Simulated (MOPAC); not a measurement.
# CH4AlS (SMILES [CH3][Al][SH]) at MNDOD

What is the adiabatic ionisation energy of CH4AlS at MNDOD? 

The results are computed with MOPAC 23.2.5.

10 further runs of the same task are left out: 10 set aside as unsound or not needed.

## 1. The molecule

The species is CH4AlS (7 atoms), meant as a doublet with charge 0. As SMILES, `[CH3][Al][SH]`. All atoms were displaced at random from a relaxed shape. The run starts from this shape.

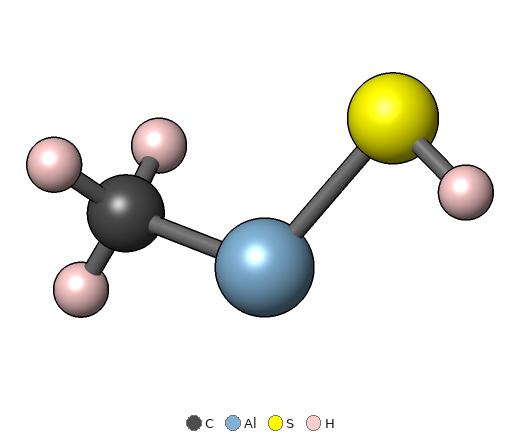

The structure, seen from a chosen angle (carbon dark grey, aluminium light blue, sulfur yellow, hydrogen pink).

## 2. A structure relaxation at MNDOD

The input, job.mop:

```
MNDOD DISP CYCLES=300 DOUBLET BONDS MULLIK UHF GNORM=0.02 AUX(PRECISION=6) THREADS=1

[CH3][Al][SH]
C     -1.013605 1     0.576326 1    -0.367657 1
Al     0.011831 1    -0.909332 1     0.380932 1
S      2.196553 1    -0.625163 1     0.447839 1
H     -2.022573 1     0.302753 1    -0.631301 1
H     -0.514655 1     0.964839 1    -1.261878 1
H     -1.057998 1     1.408970 1     0.365994 1
H      2.466156 1    -1.790422 1     1.036394 1
```

Launch:

```console
$ mopac job.mop
```

job.out:

```text
MOPAC v23.2.5
MNDOD CALCULATION RESULTS
[...]
 *  GNORM      - EXIT WHEN GRADIENT NORM DROPS BELOW 0.020
[...]
           Empirical Formula: C H4 Al S  =     7 atoms
      MOLECULAR POINT GROUP   :   C1
[...]
 CYCLE:     1 TIME:   0.004 TIME LEFT:  2.00D  GRAD.:    87.432 HEAT: -11.90082
[...]
 CYCLE:   111 TIME:   0.000 TIME LEFT:  2.00D  GRAD.:     0.019 HEAT: -18.19949
[...]
     SCF FIELD WAS ACHIEVED
[...]
                              SUM =        -18.19949 KCAL/MOL = FINAL HEAT OF FORMATION
          TOTAL ENERGY            =       -422.82721 EV
          ELECTRONIC ENERGY       =      -1038.27169 EV
          CORE-CORE REPULSION     =        615.44447 EV
          COSMO AREA              =        115.28 SQUARE ANGSTROMS
          COSMO VOLUME            =        103.71 CUBIC ANGSTROMS
          GRADIENT NORM           =          0.01897          =       0.00717 PER ATOM
          IONIZATION POTENTIAL    =          7.683844 EV
          ALPHA SOMO LUMO (EV)    =         -7.684  0.257
          BETA  SOMO LUMO (EV)    =        -10.179  0.290
          NO. OF ALPHA ELECTRONS  =          9
          NO. OF BETA  ELECTRONS  =          8
          MOLECULAR WEIGHT        =         75.0841         POINT GROUP:  Cs
[...]
                             CARTESIAN COORDINATES
   1    C       -1.039986634     0.577887156    -0.391221731
   2   Al        0.094018499    -0.714039972     0.528050850
   3    S        2.154383750    -0.782131944     0.351986256
   4    H       -1.817075953     0.058863464    -1.008707590
   5    H       -0.464464248     1.252390078    -1.073775681
   6    H       -1.581642778     1.226544873     0.344126313
   7    H        2.637779361    -1.782191992     1.108325409
           Empirical Formula: C H4 Al S  =     7 atoms
      MOLECULAR POINT GROUP   :   Cs
[...]
              NET ATOMIC CHARGES AND DIPOLE CONTRIBUTIONS
  ATOM NO.   TYPE          CHARGE      No. of ELECS.   s-Pop       p-Pop       d-Pop
    1          C          -0.182126        4.1821     1.25313     2.92899
    2         Al           0.172213        2.8278     1.04431     1.54027     0.24321
    3          S          -0.066850        6.0669     1.66879     4.37473     0.02334
    4          H           0.010868        0.9891     0.98913
    5          H           0.011965        0.9880     0.98804
    6          H           0.010929        0.9891     0.98907
    7          H           0.043001        0.9570     0.95700
 DIPOLE           X         Y         Z       TOTAL
 POINT-CHG.     0.636    -1.074     0.799     1.482
 HYBRID        -0.738     0.183    -0.066     0.763
 SUM           -0.102    -0.890     0.733     1.158
[...]
                    (S**2)  =    0.751621
[...]
 * JOB ENDED NORMALLY *
[...]
```

Wall time 0.48 s (1 thread of Arm Neoverse V2, shared host).

Step by step:

```
step  energy from the first frame kept (eV)  largest force (eV/Å)
   0                                 0.0000                2.1826
   5                                -0.2326                0.5307
  10                                -0.2681                0.0397
  15                                -0.2691                0.0317
  20                                -0.2696                0.0107
  25                                -0.2697                0.0088
  30                                -0.2698                0.0034
  35                                -0.2699                0.0050
  40                                -0.2705                0.0180
  45                                -0.2709                0.0331
  50                                -0.2710                0.0235
  55                                -0.2715                0.0642
  60                                -0.2719                0.1066
  65                                -0.2727                0.0072
  70                                -0.2730                0.0706
  75                                -0.2730                0.0055
  80                                -0.2730                0.0107
  85                                -0.2731                0.0116
  90                                -0.2731                0.0025
  95                                -0.2731                0.0019
 100                                -0.2731                0.0015
 105                                -0.2731                0.0011
 110                                -0.2731                0.0005
```

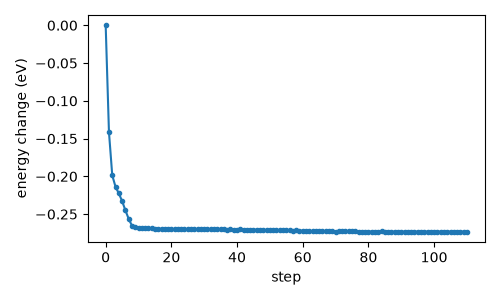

Energy along the run.

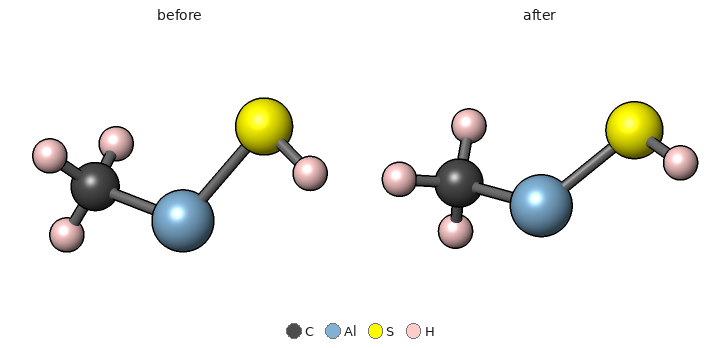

Before and after, at one scale.

After the run. Bond lengths: C1–Al2 1.949 Å, Al2–S3 2.069 Å, C1–H4 1.120 Å, C1–H5 1.119 Å, C1–H6 1.120 Å, S3–H7 1.344 Å. Angles: C1–Al2–S3 124.1°, Al2–C1–H4 110.9°, Al2–C1–H5 112.8°, Al2–C1–H6 110.8°, Al2–S3–H7 109.6°, H4–C1–H5 107.5°, H4–C1–H6 107.1°, H5–C1–H6 107.5°.

## 3. The singlet cation: a geometry optimisation at MNDOD

The input, calc.mop:

```
disp cycles=300 gnorm=0.05 charge=1 mndod aux(precision=9) threads=1
CH4AlS optimise

C     -1.039987 +1     0.577887 +1    -0.391222 +1
Al     0.094018 +1    -0.714040 +1     0.528051 +1
S      2.154384 +1    -0.782132 +1     0.351986 +1
H     -1.817076 +1     0.058863 +1    -1.008708 +1
H     -0.464464 +1     1.252390 +1    -1.073776 +1
H     -1.581643 +1     1.226545 +1     0.344126 +1
H      2.637779 +1    -1.782192 +1     1.108325 +1
```

Launch:

```console
$ mopac calc.mop
```

calc.out:

```text
MOPAC v23.2.5
MNDOD CALCULATION RESULTS
[...]
 *  GNORM      - EXIT WHEN GRADIENT NORM DROPS BELOW 0.050
[...]
           Empirical Formula: C H4 Al S  =     7 atoms
      MOLECULAR POINT GROUP   :   Cs
[...]
 CYCLE:     1 TIME:   0.008 TIME LEFT:  2.00D  GRAD.:    71.208 HEAT:  150.3662
[...]
 CYCLE:    49 TIME:   0.004 TIME LEFT:  2.00D  GRAD.:     0.072 HEAT:  136.6648
[...]
     SCF FIELD WAS ACHIEVED
[...]
                              SUM =        136.66475 KCAL/MOL = FINAL HEAT OF FORMATION
          TOTAL ENERGY            =       -416.11180 EV
          ELECTRONIC ENERGY       =      -1025.27100 EV
          CORE-CORE REPULSION     =        609.15920 EV
          COSMO AREA              =        114.18 SQUARE ANGSTROMS
          COSMO VOLUME            =        101.87 CUBIC ANGSTROMS
          GRADIENT NORM           =          0.07150          =       0.02702 PER ATOM
          IONIZATION POTENTIAL    =         15.880272 EV
          HOMO LUMO ENERGIES (EV) =        -15.880 -5.885
          NO. OF FILLED LEVELS    =          8
          MOLECULAR WEIGHT        =         75.0841         POINT GROUP:  C1
[...]
                             CARTESIAN COORDINATES
   1    C       -1.237684211     0.530986383    -0.330116626
   2   Al        0.382456694    -0.320582998     0.173799632
   3    S        2.214650613    -0.990609014     0.530756021
   4    H       -1.983381242    -0.212980781    -0.717275522
   5    H       -1.058039132     1.288027263    -1.139258196
   6    H       -1.703254745     1.063767624     0.541069639
   7    H        2.369463089    -2.081247670     1.299130671
           Empirical Formula: C H4 Al S  =     7 atoms
      MOLECULAR POINT GROUP   :   C1
[...]
              NET ATOMIC CHARGES AND DIPOLE CONTRIBUTIONS
  ATOM NO.   TYPE          CHARGE      No. of ELECS.   s-Pop       p-Pop       d-Pop
    1          C          -0.189755        4.1898     1.24641     2.94334
    2         Al           0.633585        2.3664     0.91083     1.19554     0.26005
    3          S           0.207073        5.7929     1.59201     4.17988     0.02104
    4          H           0.080450        0.9195     0.91955
    5          H           0.081219        0.9188     0.91878
    6          H           0.080972        0.9190     0.91903
    7          H           0.106456        0.8935     0.89354
 DIPOLE           X         Y         Z       TOTAL
 POINT-CHG.    -0.233    -0.502     0.377     0.670
 HYBRID        -1.138    -0.184     0.209     1.171
 SUM           -1.371    -0.686     0.586     1.641
[...]
 * JOB ENDED NORMALLY *
[...]
```

It took 0.16 s on 1 thread of Arm Neoverse V2, shared host.

Step by step:

```
step  energy from the first frame kept (eV)  largest force (eV/Å)
   0                                 0.0000                2.3340
   2                                -0.2428                1.3127
   4                                -0.3141                0.8385
   6                                -0.3712                0.7361
   8                                -0.4488                0.9965
  10                                -0.4933                0.2798
  12                                -0.5279                0.3379
  14                                -0.5537                0.2281
  16                                -0.5605                0.2322
  18                                -0.5748                0.6228
  20                                -0.5921                0.1300
  22                                -0.5940                0.0503
  24                                -0.5942                0.0245
  26                                -0.5942                0.0018
  28                                -0.5942                0.0027
  30                                -0.5942                0.0034
  32                                -0.5942                0.0084
  34                                -0.5942                0.0465
  36                                -0.5942                0.0053
  38                                -0.5942                0.0102
  40                                -0.5942                0.0281
  42                                -0.5942                0.0100
  44                                -0.5941                0.0292
  46                                -0.5942                0.0035
  48                                -0.5942                0.0020
```

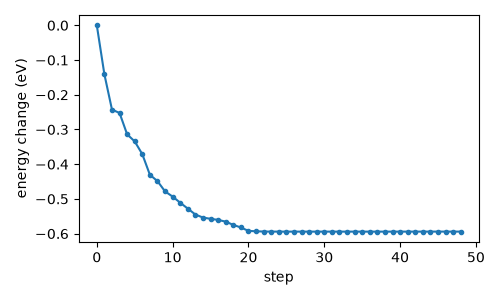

Energy along the run.

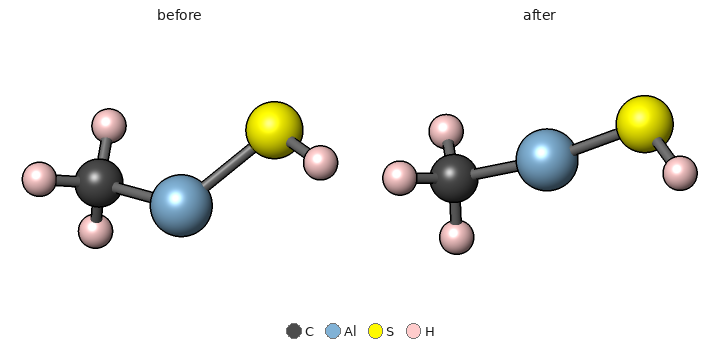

Before and after, at one scale.

After the run. Bond lengths: C1–Al2 1.898 Å, Al2–S3 1.983 Å, C1–H4 1.122 Å, C1–H5 1.123 Å, C1–H6 1.122 Å, S3–H7 1.343 Å. Angles: C1–Al2–S3 171.0°, Al2–C1–H4 111.2°, Al2–C1–H5 110.9°, Al2–C1–H6 111.2°, Al2–S3–H7 118.9°, H4–C1–H5 107.7°, H4–C1–H6 107.9°, H5–C1–H6 107.8°.

## 4. What came out

At MNDOD:

```
                                                               quantity           value
                                  run 1, MNDOD: total energy at the end    -15.53861 Eh
                                            run 1, MNDOD: dipole moment          1.16 D
                               run 1, MNDOD: HOMO energy (over α and β)        -7.68 eV
                               run 1, MNDOD: LUMO energy (over α and β)         0.26 eV
                                        run 1, MNDOD: heat of formation  -18.2 kcal/mol
                                                     run 1, MNDOD: ⟨S²⟩           0.752
                                singlet cation: total energy at the end    -15.29183 Eh
                                            singlet cation: HOMO energy       -15.88 eV
                                            singlet cation: LUMO energy        -5.88 eV
                                          singlet cation: HOMO–LUMO gap        10.00 eV
                                      singlet cation: heat of formation  136.7 kcal/mol
adiabatic ionisation energy (to the singlet cation, no zero-point term)        6.716 eV
```

In words: The adiabatic ionisation energy (to the singlet cation, no zero-point term) is 6.72 eV (648 kJ/mol). The optimisation (run 1, MNDOD) took 110 steps and changed the energy by -0.273 eV. Mulliken charges (run 1, MNDOD) run from -0.48 on C1 to +0.88 on Al2. The optimisation (singlet cation) took 48 steps and changed the energy by -0.594 eV.
